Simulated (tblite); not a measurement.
## Geometry relaxation, with input and output: CH10NPSi3 (part 1 of 2)

- system: CH10NPSi3, SMILES [SiH3]P[C]N([SiH3])[SiH3]
- method: GFN2-xTB geometry optimisation, gas phase (tblite 0.8.0)

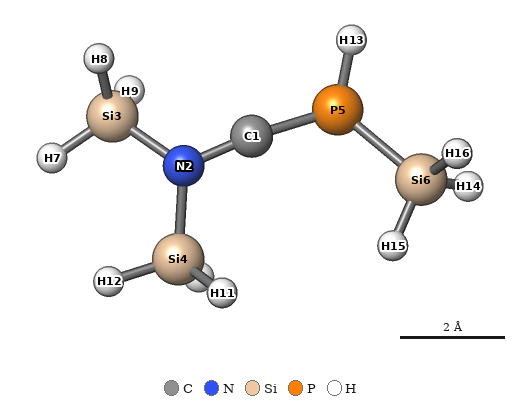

*The structure as given in the input (ball-and-stick view, seen at a tilt; atoms are numbered from 1 in the order of the input).*

### Input file
```
{"job": {"kind": "relax", "xc": "GFN2-xTB", "basis": "xTB"}, "charge": 0, "multiplicity": 1}
C     -0.723534     0.605804     1.729201
N     -1.421644    -0.341575     0.897870
Si    -3.213778    -0.330070     0.968066
Si    -0.671571    -0.686321    -0.723015
P      0.155709     1.995659     2.461993
Si     2.293984     2.097048     2.094623
H     -3.759576    -1.085827    -0.106533
H     -3.667075    -0.880768     2.203973
H     -3.685050     1.020815     0.882953
H     -0.670512     0.505413    -1.489902
H      0.665636    -1.151337    -0.562753
H     -1.433085    -1.684619    -1.403562
H     -0.250122     2.336049     3.743653
H      2.673363     3.421627     1.772830
H      2.618636     1.231989     1.004562
H      2.996740     1.689477     3.244955
```

The first line tells a small driver script what to run in tblite; the rest is the geometry in Å.

Hardware: 1 CPU thread, shared host.

Command:
```bash
OMP_NUM_THREADS=1 python <driver script> task.json out
```

### What the program printed
```
step      E/eV     max force
  0    -483.02850    6.067
  1    -483.76136    3.942
  2    -484.07792    3.989
  3    -484.21441    1.574
  4    -484.28234    1.156
  5    -484.62707    2.924
  6    -484.74557    3.449
  7    -484.90712    2.180
  8    -485.05143    1.456
  9    -485.08458    0.533
 10    -485.12118    0.532
 11    -485.14503    0.613
 12    -485.16695    0.496
 13    -485.18380    0.278
 14    -485.19527    0.314
 15    -485.20824    0.469
 16    -485.22449    0.528
 17    -485.24053    0.411
 18    -485.25358    0.302
 19    -485.26420    0.255
 20    -485.27328    0.346
 21    -485.28254    0.376
 22    -485.29191    0.231
 23    -485.29918    0.187
 24    -485.30479    0.234
 25    -485.31060    0.311
 26    -485.31674    0.254
 27    -485.32226    0.210
 28    -485.32666    0.173
 29    -485.33023    0.229
 30    -485.33340    0.228
 31    -485.33643    0.131
 32    -485.33949    0.157
 33    -485.34299    0.175
 34    -485.34724    0.255
 35    -485.35182    0.246
 36    -485.35579    0.143
 37    -485.35885    0.140
 38    -485.36167    0.139
 39    -485.36465    0.143
 40    -485.36759    0.146
 41    -485.37038    0.138
 42    -485.37321    0.137
 43    -485.37640    0.143
 44    -485.37991    0.127
 45    -485.38341    0.196
 46    -485.38687    0.221
 47    -485.39067    0.194
 48    -485.39494    0.144
 49    -485.39865    0.147
 50    -485.40106    0.122
 51    -485.40280    0.088
 52    -485.40437    0.101
 53    -485.40645    0.145
 54    -485.40939    0.156
 55    -485.41206    0.124
 56    -485.41349    0.074
 57    -485.41412    0.060
 58    -485.41465    0.083
 59    -485.41571    0.122
 60    -485.41742    0.167
 61    -485.41936    0.139
 62    -485.42050    0.066
 63    -485.42104    0.052
 64    -485.42150    0.075
 65    -485.42240    0.123
 66    -485.42394    0.144
 67    -485.42574    0.125
 68    -485.42712    0.084
 69    -485.42814    0.098
 70    -485.42936    0.167
 71    -485.43181    0.237
 72    -485.43621    0.275
 73    -485.44091    0.207
 74    -485.44432    0.135
 75    -485.44633    0.109
 76    -485.44753    0.203
 77    -485.44932    0.156
 78    -485.45558    0.214
 79    -485.45879    0.216
 80    -485.46241    0.148
 81    -485.46459    0.112
 82    -485.46665    0.104
 83    -485.46848    0.148
 84    -485.47013    0.117
 85    -485.47223    0.090
 86    -485.47490    0.120
 87    -485.47664    0.139
 88    -485.47920    0.128
 89    -485.48200    0.128
 90    -485.48430    0.100
 91    -485.48539    0.070
 92    -485.48605    0.064
 93    -485.48652    0.059
 94    -485.48731    0.077
 95    -485.48828    0.107
 96    -485.48978    0.111
 97    -485.49138    0.083
 98    -485.49308    0.095
 99    -485.49493    0.109
100    -485.49720    0.112
101    -485.49988    0.107
102    -485.50266    0.162
103    -485.49891    0.287
104    -485.50611    0.123
105    -485.50822    0.126
106    -485.51394    0.114
107    -485.51710    0.107
108    -485.52048    0.087
109    -485.52173    0.074
110    -485.52209    0.100
111    -485.52254    0.104
112    -485.52351    0.049
113    -485.52413    0.050
114    -485.52513    0.076
115    -485.52609    0.104
116    -485.52714    0.092
117    -485.52825    0.075
118    -485.52964    0.099
119    -485.53141    0.106
120    -485.53329    0.107
121    -485.53481    0.197
122    -485.53640    0.143
123    -485.53850    0.106
124    -485.54055    0.072
125    -485.54183    0.088
126    -485.54355    0.081
127    -485.54452    0.065
128    -485.54545    0.052
129    -485.54614    0.059
130    -485.54666    0.092
131    -485.54718    0.074
132    -485.54767    0.047
133    -485.54830    0.050
134    -485.54873    0.058
135    -485.54920    0.046
136    -485.54947    0.037
137    -485.54972    0.037
138    -485.54993    0.030
139    -485.55010    0.034
140    -485.55025    0.030
141    -485.55040    0.023
142    -485.55055    0.022
143    -485.55066    0.028
144    -485.55074    0.023
145    -485.55081    0.022
146    -485.55087    0.021
147    -485.55093    0.026
148    -485.55099    0.029
149    -485.55107    0.024
150    -485.55118    0.020
151    -485.55131    0.023
152    -485.55144    0.029
153    -485.55156    0.030
154    -485.55168    0.027
155    -485.55182    0.025
156    -485.55196    0.023
157    -485.55207    0.020
158    -485.55214    0.020
159    -485.55220    0.020
160    -485.55231    0.022
161    -485.55246    0.026
162    -485.55263    0.024
163    -485.55278    0.023
164    -485.55291    0.022
165    -485.55301    0.027
166    -485.55309    0.023
167    -485.55315    0.014
168    -485.55320    0.011
169    -485.55324    0.013
170    -485.55328    0.011
171    -485.55330    0.009
172    -485.55333    0.011
173    -485.55336    0.015
174    -485.55339    0.018
175    -485.55344    0.016
176    -485.55349    0.015
177    -485.55355    0.023
178    -485.55362    0.025
179    -485.55370    0.023
180    -485.55379    0.029
181    -485.55390    0.028
182    -485.55401    0.032
183    -485.55412    0.032
184    -485.55423    0.023
185    -485.55434    0.024
186    -485.55447    0.029
187    -485.55461    0.041
188    -485.55474    0.040
189    -485.55477    0.040
190    -485.55492    0.029
191    -485.55501    0.020
192    -485.55524    0.031
193    -485.55551    0.053
194    -485.55588    0.064
195    -485.55620    0.044
196    -485.55650    0.040
197    -485.55707    0.059
198    -485.55769    0.095
199    -485.55803    0.137
200    -485.55645    0.184
201    -485.55645    0.184
202    -485.56656    0.080
203    -485.56952    0.098
204    -485.57142    0.053
205    -485.57241    0.112
206    -485.57440    0.068
207    -485.57553    0.062
208    -485.57606    0.084
209    -485.57693    0.088
210    -485.57738    0.054
211    -485.57781    0.038
212    -485.57780    0.087
213    -485.57832    0.036
214    -485.57835    0.040
215    -485.57867    0.036
216    -485.57878    0.024
217    -485.57889    0.016
218    -485.57896    0.020
219    -485.57900    0.010
220    -485.57901    0.012
221    -485.57901    0.004
```

### Trajectory as extended XYZ (Å, eV, eV/Å), 14 of the 26 frames kept, from step=0 to step=221
```
16
Properties=species:S:1:pos:R:3:forces:R:3 step=0 energy=-483.02850
C    -0.7235    0.6058    1.7292   -0.4210   0.8990   0.7100
N    -1.4216   -0.3416    0.8979    2.0260   2.6830   0.8050
Si   -3.2138   -0.3301    0.9681    1.0200   0.3550   0.5550
Si   -0.6716   -0.6863   -0.7230   -0.3270   0.0960   1.2680
P     0.1557    1.9957    2.4620   -3.3240  -3.5380  -3.6390
Si    2.2940    2.0970    2.0946    0.0220  -0.2930   0.0110
H    -3.7596   -1.0858   -0.1065   -0.0970  -0.5020  -0.7010
H    -3.6671   -0.8808    2.2040   -0.0170  -0.3530   0.7040
H    -3.6851    1.0208    0.8830   -0.1360   0.6480  -0.1280
H    -0.6705    0.5054   -1.4899   -0.0570   0.9210  -0.5080
H     0.6656   -1.1513   -0.5628    0.7150  -0.2450   0.3430
H    -1.4331   -1.6846   -1.4036   -0.4910  -0.5250  -0.1920
H    -0.2501    2.3360    3.7437    0.0810  -0.4060   0.4600
H     2.6734    3.4216    1.7728    0.2130   1.0910  -0.2430
H     2.6186    1.2320    1.0046    0.0080  -0.4410  -0.5370
H     2.9967    1.6895    3.2450    0.7850  -0.3900   1.0930
16
Properties=species:S:1:pos:R:3:forces:R:3 step=18 energy=-485.25358
C    -1.1900    0.6315    1.8664   -0.0190  -0.0680  -0.0030
N    -1.4639   -0.1386    0.8133    0.1440   0.2610   0.0440
Si   -3.2257   -0.2661    1.0211    0.2010  -0.0130   0.0250
Si   -0.5802   -0.5549   -0.6446   -0.0280   0.0010   0.0650
P     0.0294    1.7970    2.1080    0.1760   0.0300  -0.1470
Si    2.2850    2.0154    2.0054   -0.0600  -0.0050   0.0870
H    -3.6525   -1.1083   -0.0921   -0.1710  -0.0600  -0.0300
H    -3.3952   -0.8998    2.3166   -0.1050  -0.0370   0.0310
H    -3.7469    1.0881    0.8886   -0.1470  -0.0200   0.0020
H    -0.5636    0.6108   -1.5267    0.0710   0.0230   0.0230
H     0.7581   -1.0440   -0.3179   -0.0300   0.0920   0.0990
H    -1.4239   -1.6170   -1.1765    0.0700  -0.0690  -0.0960
H    -0.1580    1.9907    3.4616    0.0380  -0.0110   0.0500
H     2.5818    3.4455    1.7969   -0.0370  -0.2140  -0.0710
H     2.7542    1.1573    0.9038   -0.0090   0.1360   0.1270
H     2.8996    1.6358    3.2950   -0.0940  -0.0460  -0.2080
16
Properties=species:S:1:pos:R:3:forces:R:3 step=36 energy=-485.35579
C    -1.2626    0.7506    1.8379   -0.1200  -0.0560  -0.0530
N    -1.5648    0.0100    0.7703    0.1190  -0.0160   0.0210
Si   -3.2979   -0.3090    1.0313    0.1180   0.0090  -0.0410
Si   -0.5149   -0.4474   -0.5653   -0.0180  -0.0280  -0.0620
P     0.0232    1.8516    2.0505   -0.0310   0.0250  -0.0340
Si    2.2645    1.9344    1.9154    0.1240  -0.0150  -0.0110
H    -3.7313   -1.1903   -0.0512    0.0040  -0.0250  -0.0580
H    -3.4257   -0.9677    2.3247    0.0180  -0.0020   0.0010
H    -3.9570    0.9888    0.9499   -0.0640  -0.0110  -0.0010
H    -0.3987    0.6785   -1.4975    0.0130  -0.0030   0.1140
H     0.7757   -0.8372    0.0133   -0.0860   0.0660   0.0030
H    -1.1723   -1.5814   -1.2127   -0.0120   0.0450   0.0850
H    -0.0691    1.9382    3.4227   -0.0050   0.0770   0.0950
H     2.6108    3.3451    1.7085    0.0080  -0.0710  -0.0070
H     2.8029    1.1096    0.8313   -0.0650   0.0050  -0.0310
H     2.8253    1.4696    3.1898   -0.0030   0.0010  -0.0210
16
Properties=species:S:1:pos:R:3:forces:R:3 step=54 energy=-485.40939
C    -1.3296    0.8763    1.8801    0.0250   0.0950   0.0370
N    -1.5861    0.0964    0.8284   -0.0040  -0.0300   0.0270
Si   -3.2914   -0.3777    0.9889    0.0200  -0.0460  -0.0350
Si   -0.4679   -0.3447   -0.4498   -0.0090  -0.0160  -0.0880
P     0.0010    1.9478    2.0500   -0.1230  -0.0040  -0.0570
Si    2.2337    1.8257    1.8478    0.1300  -0.0170  -0.0850
H    -3.5998   -1.2541   -0.1454    0.0520   0.0040   0.0440
H    -3.3887   -1.0765    2.2645   -0.0280  -0.0130   0.0050
H    -4.1072    0.8278    0.9126    0.0180   0.0410   0.0220
H    -0.3151    0.8135   -1.3280    0.0090   0.0120   0.0060
H     0.7828   -0.7152    0.2051    0.0220  -0.0440   0.0180
H    -1.0887   -1.4835   -1.1161    0.0010   0.0210  -0.0040
H    -0.0955    2.1442    3.4124    0.0160   0.0090   0.0410
H     2.7211    3.1931    1.6225   -0.0350  -0.0800   0.0480
H     2.5900    1.0005    0.6838   -0.0350   0.0540   0.0900
H     2.8495    1.2699    3.0622   -0.0590   0.0130  -0.0690
16
Properties=species:S:1:pos:R:3:forces:R:3 step=72 energy=-485.43621
C    -1.3505    0.9886    1.8910   -0.1520  -0.1950  -0.1210
N    -1.5539    0.1290    0.8882    0.0400   0.0480   0.0070
Si   -3.2306   -0.4397    1.0273    0.0970   0.0160   0.0260
Si   -0.4107   -0.2941   -0.3869   -0.1190   0.0230   0.0790
P    -0.0658    2.1297    1.9535    0.1190   0.0940  -0.0510
Si    2.1355    1.7569    1.7595   -0.0060  -0.0540   0.0570
H    -3.4091   -1.3303   -0.1149   -0.0820  -0.0610  -0.0270
H    -3.3723   -1.1450    2.2944    0.0520  -0.0100   0.0310
H    -4.0733    0.7411    0.9417   -0.0920   0.0580  -0.0220
H    -0.1303    0.9305   -1.1337    0.0180  -0.0210   0.0020
H     0.7552   -0.8354    0.3045    0.0410  -0.0610  -0.0100
H    -1.0938   -1.3115   -1.1744    0.0210   0.0210  -0.0350
H    -0.1016    2.3353    3.3170   -0.0210   0.0710   0.0860
H     2.7829    3.0631    1.6930    0.0350   0.0600   0.0490
H     2.4248    1.0225    0.5286    0.0150  -0.0020  -0.0210
H     2.6016    1.0026    2.9300    0.0340   0.0120  -0.0480
```

The GFN2-xTB geometry optimisation behind this (16 atoms in its input) took 9.2 s (wall time) on one thread of Arm Neoverse V1. The machine was shared, so the time is rough.
